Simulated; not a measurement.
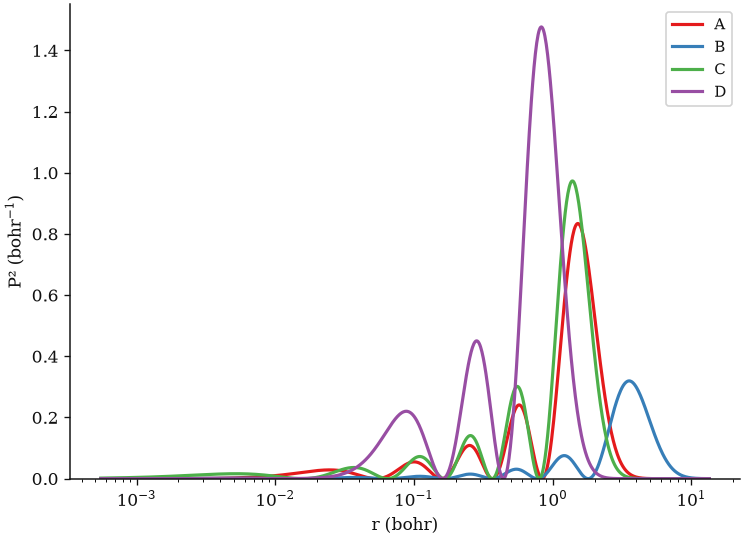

A free Pa atom; electrons: [Rn] 5f2 6d1 7s2 (5f5/2: 2, 6d3/2: 1). Computed with the in-house radial solver: Dirac Kohn-Sham, BLYP, spin-unpolarised, spherical densities, point nucleus.

The plot shows the radial probability densities P² (large components) of 6p1/2, 7s, 5d5/2 and 6s.

> Which curve belongs to which orbital?

A is 6p1/2; B is 7s; C is 6s; D is 5d5/2. 5d5/2: outer maximum at 0.827 bohr, ⟨r⟩ = 0.920 bohr, 2 nodes, eigenvalue −89.0 eV; 6s: outer maximum at 1.39 bohr, ⟨r⟩ = 1.51 bohr, 5 nodes, eigenvalue −45.0 eV; 6p1/2: outer maximum at 1.52 bohr, ⟨r⟩ = 1.70 bohr, 4 nodes, eigenvalue −28.1 eV; 7s: outer maximum at 3.55 bohr, ⟨r⟩ = 4.17 bohr, 6 nodes, eigenvalue −3.96 eV.

Time and hardware: the run behind this took 0.2 s (wall time) on one thread (processor not recorded).
